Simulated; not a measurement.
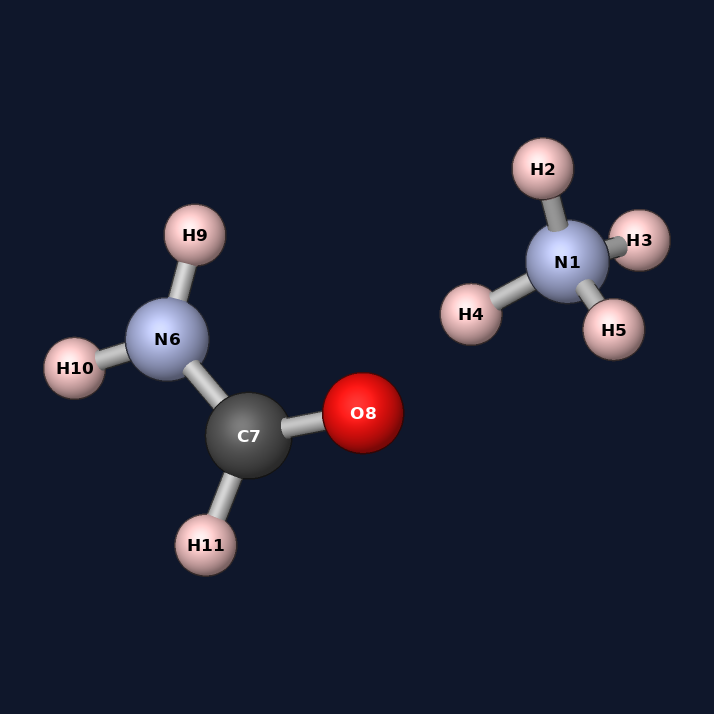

The questions are on Mulliken charges. State: charge +1, singlet. Computed geometry: PBE-D4/def2-SVP optimisation. No frequency run is at hand to confirm it as a minimum. Method: RKS PBE-D4/def2-SVP.

Which atom carries the highest charge (most positive or least negative)?

Answer. H2, H3, H5 (0.20 e).

And the lowest?

Answer. O8 (−0.30 e).

Give the Mulliken charges atom by atom.

```tsv
atom	value (e)
N1	−0.01
H2	0.20
H3	0.20
H4	0.19
H5	0.20
N6	−0.06
C7	0.17
O8	−0.30
H9	0.15
H10	0.18
H11	0.07
```

Mulliken values depend strongly on the basis set and can even reverse the polarity of a bond.

The run behind this (11 atoms in its input) took 6.5 s of wall time on 4 threads of Arm Neoverse V1. The host was shared with other jobs. The program was a development build.
